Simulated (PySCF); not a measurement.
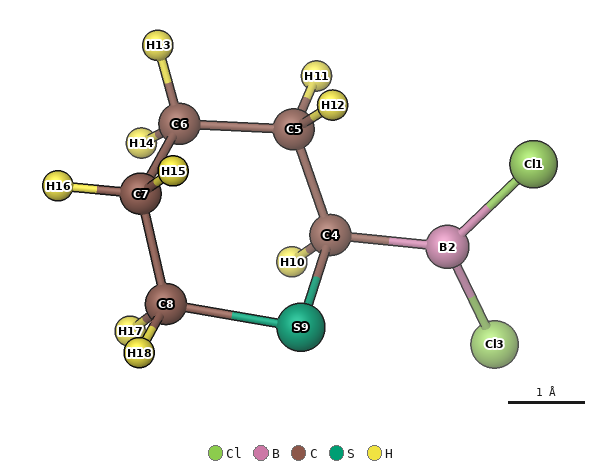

*The structure as given in the input (ball-and-stick view, seen at a tilt; atoms are numbered from 1 in the order of the input).*

**Excited-state calculation of C5H9BCl2S**

- system: C5H9BCl2S
- method: TDDFT PBE0/def2-SVPD, vertical, gas phase, core orbitals frozen in the response (PySCF 2.14.0)

The geometry comes from this level: PBE0-D3(BJ)/def2-SVP. It belongs to a series of runs on one base structure; here: H on C replaced by BCl2.

## The input
```
{"job": {"kind": "uv", "xc": "PBE0", "basis": "def2-SVPD", "ip": true}, "charge": 0, "multiplicity": 1}
Cl     5.498916     1.365882     0.904307
B      4.900698     0.216614    -0.270363
Cl     6.062162    -0.747863    -1.152712
C      3.360463     0.035814    -0.524077
C      2.478354     1.233346    -0.181479
C      0.999291     0.983216    -0.455988
C      0.425873    -0.191412     0.329952
C      1.147631    -1.498288     0.045410
S      2.910296    -1.439164     0.475676
H      3.224179    -0.251596    -1.582825
H      2.818683     2.106622    -0.764274
H      2.626231     1.489201     0.880572
H      0.427325     1.895243    -0.221802
H      0.856170     0.800545    -1.536949
H      0.485073     0.020105     1.411021
H     -0.643071    -0.314630     0.085340
H      1.051467    -1.781159    -1.017057
H      0.736634    -2.324914     0.644949
```

The first line tells a small driver script what to run in PySCF; the rest is the geometry in Å.

Machine: 1 CPU thread, shared host.

Launch command:
```bash
OMP_NUM_THREADS=1 python <driver script> task.json out
```

## Output
```
coarse grid: 16968 points
cycle   1  E = -1538.0448965381  dE =  9.968e-01  |g| = 3.574e-01  |ddm| = 6.324e+00
cycle   2  E = -1538.0378834426  dE =  7.013e-03  |g| = 4.160e-01  |ddm| = 1.480e+00
cycle   3  E = -1538.0827386786  dE = -4.486e-02  |g| = 6.324e-02  |ddm| = 7.236e-01
cycle   4  E = -1538.0837181904  dE = -9.795e-04  |g| = 2.396e-02  |ddm| = 2.107e-01
cycle   5  E = -1538.0838573816  dE = -1.392e-04  |g| = 9.968e-03  |ddm| = 6.058e-02
cycle   6  E = -1538.0838837468  dE = -2.637e-05  |g| = 1.424e-03  |ddm| = 2.450e-02
cycle   7  E = -1538.0838841896  dE = -4.428e-07  |g| = 6.312e-04  |ddm| = 3.809e-03
final grid: 150840 points
cycle   8  E = -1538.2441382251  dE = -5.645e-05  |g| = 7.898e-03  |ddm| = 1.572e-01
cycle   9  E = -1538.2441273856  dE =  1.084e-05  |g| = 1.014e-02  |ddm| = 2.975e-02
cycle  10  E = -1538.2441544523  dE = -2.707e-05  |g| = 1.066e-03  |ddm| = 1.679e-02
cycle  11  E = -1538.2441547588  dE = -3.065e-07  |g| = 2.013e-04  |ddm| = 3.556e-03
cycle  12  E = -1538.2441547671  dE = -8.265e-09  |g| = 1.017e-04  |ddm| = 6.417e-04
cycle  13  E = -1538.2441547698  dE = -2.723e-09  |g| = 2.877e-05  |ddm| = 2.527e-04
cycle  14  E = -1538.2441547700  dE = -2.251e-10  |g| = 5.976e-06  |ddm| = 6.671e-05
```

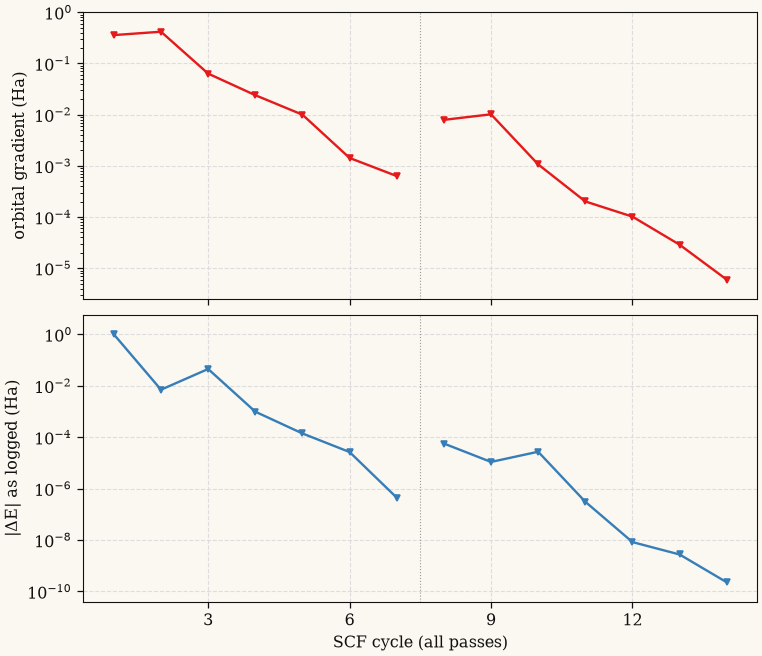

*Convergence of the self-consistent field: orbital gradient and size of the energy change against the SCF cycle. The dotted line marks the change from a coarse to the final integration grid.*

The first 7 cycles use a coarse grid, the final grid takes over at cycle 8, and the field converges after 14 cycles in all.

```
converged SCF energy = -1538.2441547700

Static polarisability (au): isotropic 117.654, principal 98.996 116.180 137.788

Singlet excitations
state   eV       nm        f      main configurations
  1   3.7160    333.6   0.00022   H->L 1.00
  2   5.3620    231.2   0.00079   H->L+2 0.47, H->L+1 0.41
  3   5.5608    223.0   0.00831   H-1->L 0.86
  4   5.7953    213.9   0.00029   H-3->L 0.98
  5   5.8759    211.0   0.01892   H->L+1 0.49, H->L+2 0.44
  6   5.9378    208.8   0.02225   H-2->L 0.84, H-1->L 0.09
  7   6.3895    194.0   0.02610   H->L+3 0.95
  8   6.6353    186.9   0.01587   H->L+4 0.61, H->L+5 0.22
  9   6.6760    185.7   0.03426   H-4->L 0.67, H-6->L 0.21
 10   6.7717    183.1   0.00572   H->L+5 0.55, H->L+4 0.26, H->L+7 0.09

Triplet excitations (Tamm-Dancoff, eV): 3.5033 4.8925 5.1621 5.6157
Vertical ionisation energy (delta-SCF) = 8.4943 eV
Vertical electron affinity (delta-SCF) = 0.0572 eV
```

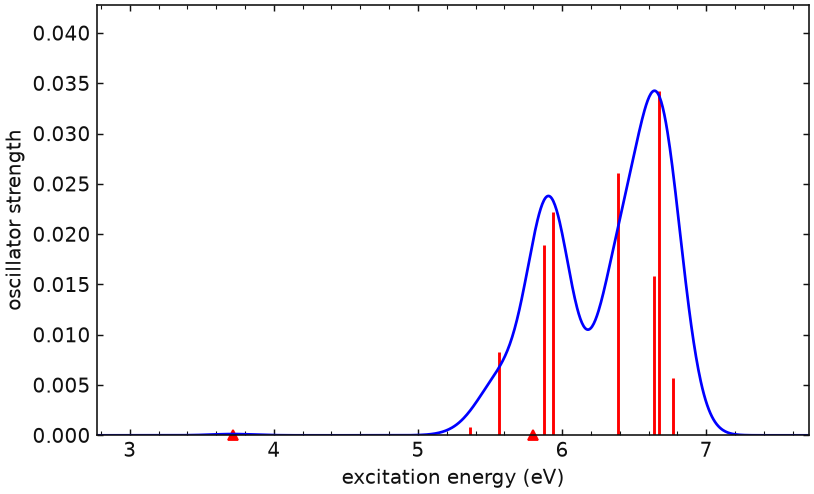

*Computed excitations as sticks (degenerate states added up, dark ones marked on the axis), with a Gaussian envelope of 0.35 eV full width at half maximum, scaled to the tallest.*

Of the 10 states the lowest lies at 3.72 eV (f = 0.000); the strongest line is at 6.68 eV, or 186 nm (f = 0.034).

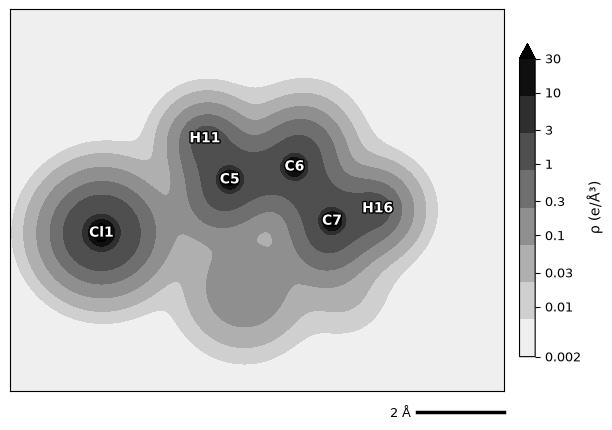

*Electron density on the plane of atoms C5, C6 and C7.*

Atoms in the plane: Cl, C and H. C–C (1.52 Å): ρ at the midpoint is about 1.7 e/Å³. C–H (1.10 Å): ρ is about 1.9 e/Å³ halfway.

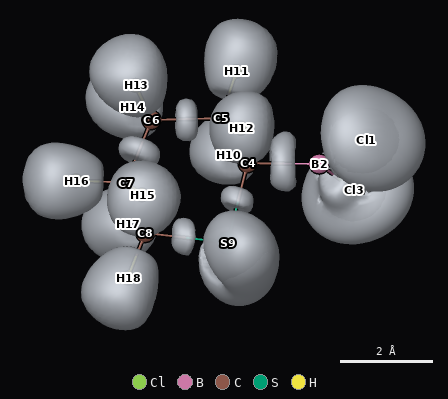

*Isosurface of the electron localisation function at 0.8 (grey), seen at a tilt. Only the valence region is drawn (cores and ρ < 0.01 e/Å³ removed).*

Values along some short contacts: C–C (1.52 Å): the ELF peaks at about 0.95 between the atoms, which marks a covalent bond. C–B (1.57 Å): the ELF peaks at about 1 between the atoms, which marks a covalent bond.

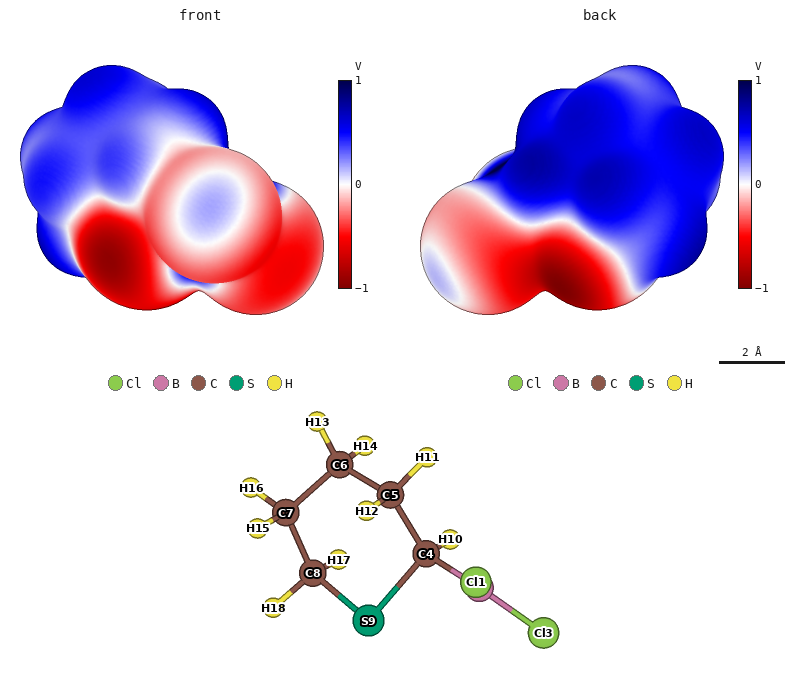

*The molecular electrostatic potential painted on the density surface at 0.001 e/bohr³, seen at a tilt and from behind; the colour scale runs from red (negative) to blue (positive). The bare structure is drawn below in the same view.*

A positive charge is drawn to the negative regions and a negative charge to the positive ones. Its dipole moment is 3.04 D.

## Key numbers

- outcome: converged
- total energy: −1538.244155 hartree
- HOMO: −6.57 eV
- LUMO: −1.64 eV
- dipole moment: 3.04 D
- mean polarisability: 117.65 a.u.
- vertical ionisation energy: 8.49 eV
- vertical electron affinity: 0.06 eV
- lowest singlet excitation: 3.72 eV
- wall time: 3.3 min
- peak memory: 1.1 GiB

Hardware used: one thread of Arm Neoverse V1. The machine was shared with other jobs.
